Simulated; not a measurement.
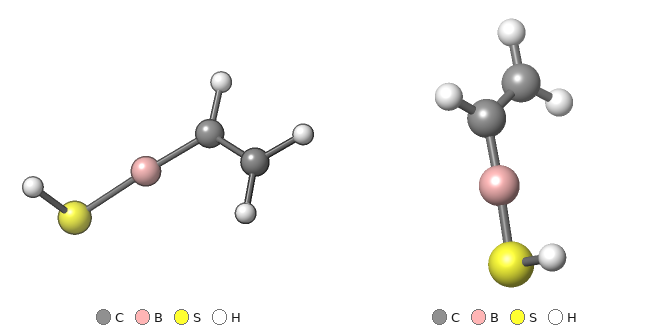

The same structure drawn twice, from different directions.

State: charge +1, singlet. The computed structure is the end point of a PBE-D4/def2-SVP optimisation. No frequency run is at hand to confirm it as a minimum.

> What is the molecular formula?

C2H4BS(+), 8 atoms: 2 carbon, 4 hydrogen, 1 boron and 1 sulfur.

> How many sets of symmetry-equivalent atoms are there?

8: 1 C, 1 B, 1 C, 1 S, 1 H, 1 H, 1 H, 1 H.

> Give the symmetry (Schoenflies symbol).

C1.

> Count the bonded pairs by element.

3 C–H, 1 C–B, 1 C–C, 1 B–S, 1 S–H. Sticks follow a distance rule.

Run time: the calculation behind this (8 atoms in its input) took 23 s (wall time) on 2 threads of Arm Neoverse V2. The host was shared, so the time is rough. The program was a development build.
